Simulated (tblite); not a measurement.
**C$_{2}$H$_{2}$: frequency calculation**

The run: frequency calculation of C$_{2}$H$_{2}$ (acetylene), SMILES C#C. Method and program: GFN2-xTB harmonic vibrations, gas phase (tblite 0.8.0).

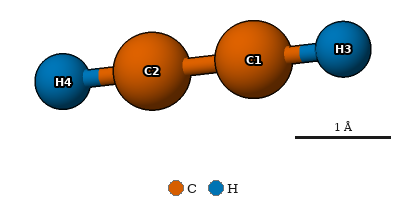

*The structure (ball-and-stick view, seen at a tilt; atoms are numbered from 1 in the order of the input).*

Bond lengths as drawn: C–C 1.19 Å and C–H 1.05 Å.

Input file
```
{"job": {"kind": "ir", "xc": "GFN2-xTB", "basis": "xTB"}, "charge": 0, "multiplicity": 1}
C     -0.555408     0.078090    -0.202030
C      0.565619    -0.073193     0.179295
H     -1.541173     0.210863    -0.537211
H      1.551430    -0.206214     0.514238
```

The first line tells a small driver script what to run in tblite; the rest is the geometry in Å.

Run on 1 CPU thread, shared host.

Command:
```bash
OMP_NUM_THREADS=1 python <driver script> task.json out
```

Log
```
mode    cm-1     km/mol
  1     491.5      0.00
  2     491.7      0.00
  3     848.5     36.90
  4     848.6     36.90
  5    2156.6      0.00
  6    3353.1      1.00
  7    3429.3      0.00
ZPE 69.499  H(298)-E 79.730  G(298)-E 19.506 kJ/mol  S 201.99 J/(mol K)
```

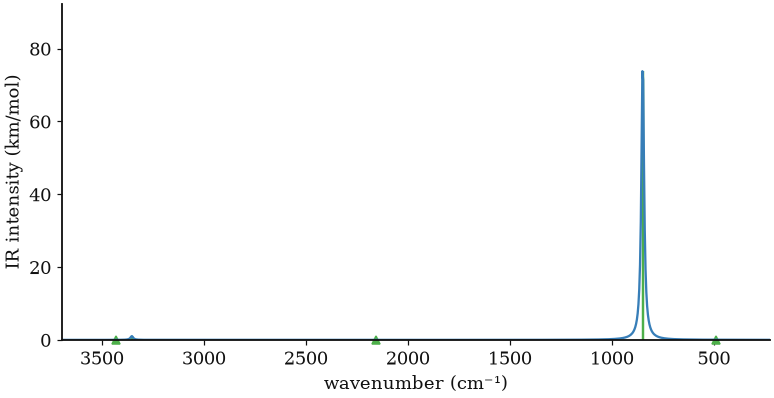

*Harmonic infrared spectrum, unscaled: sticks (degenerate modes added up, dark ones marked on the axis) with a Lorentzian envelope of 16 cm⁻¹ full width, scaled to the tallest stick.*

7 modes from 492 to 3429 cm⁻¹, none imaginary. The strongest line is at 849 cm⁻¹ (74 km/mol). All modes, in cm⁻¹ (km/mol): 492 (0.0), 492 (0.0), 848 (37), 849 (37), 2157 (0.0), 3353 (1.0), 3429 (0.0).

Summary

```csv
quantity,value
outcome,converged
total energy,−141.6835 eV
zero-point energy,16.6110 kcal/mol
peak memory,0.19 GiB
```

Time and hardware: the GFN2-xTB harmonic vibrations run behind this (4 atoms in its input) took 0.11 s on one thread of Arm Neoverse N1. The machine was shared, so the time is rough.
